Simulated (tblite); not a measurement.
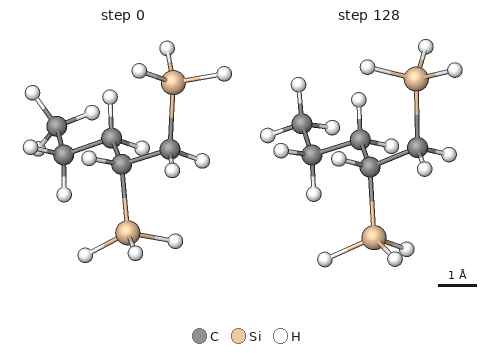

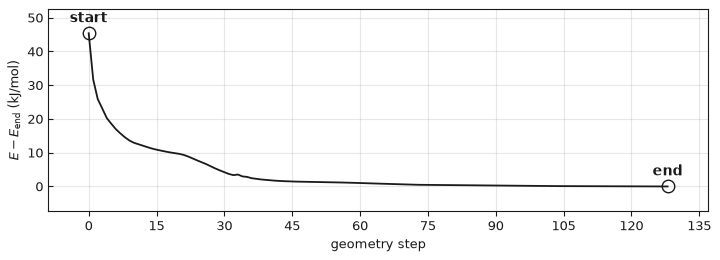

First and last geometry of a relaxation of C₅H₁₆Si₂, with the history of the run. Style: ball-and-stick. Shown from a free direction.

Level of theory: GFN2-xTB geometry optimisation, gas phase in tblite. 

Read the history and describe the run.

Answer. It converged. An H atom moves most after the best rigid fit: 0.71 Å. Largest moves by element: H 0.71 Å, Si 0.13 Å, C 0.10 Å. Near-neighbour distances that change, for instance: C–Si 1.849 → 1.905 Å, C–Si 1.867 → 1.912 Å, C–H 1.124 → 1.088 Å, H–Si 1.491 → 1.464 Å. Bond angles that change, for instance: Si–C–C 104.3° → 109.9°, C–C–H 114.3° → 108.8°, C–C–H 112.4° → 107.6°. Among other motions, groups turn about C–C by about 35°, C–Si by about 25°. The energy falls by 45.4 kJ/mol in 128 geometry steps. Cost: 3.6 s on 1 thread of Intel(R) Xeon(R) Processor @ 2.50GHz (shared host).
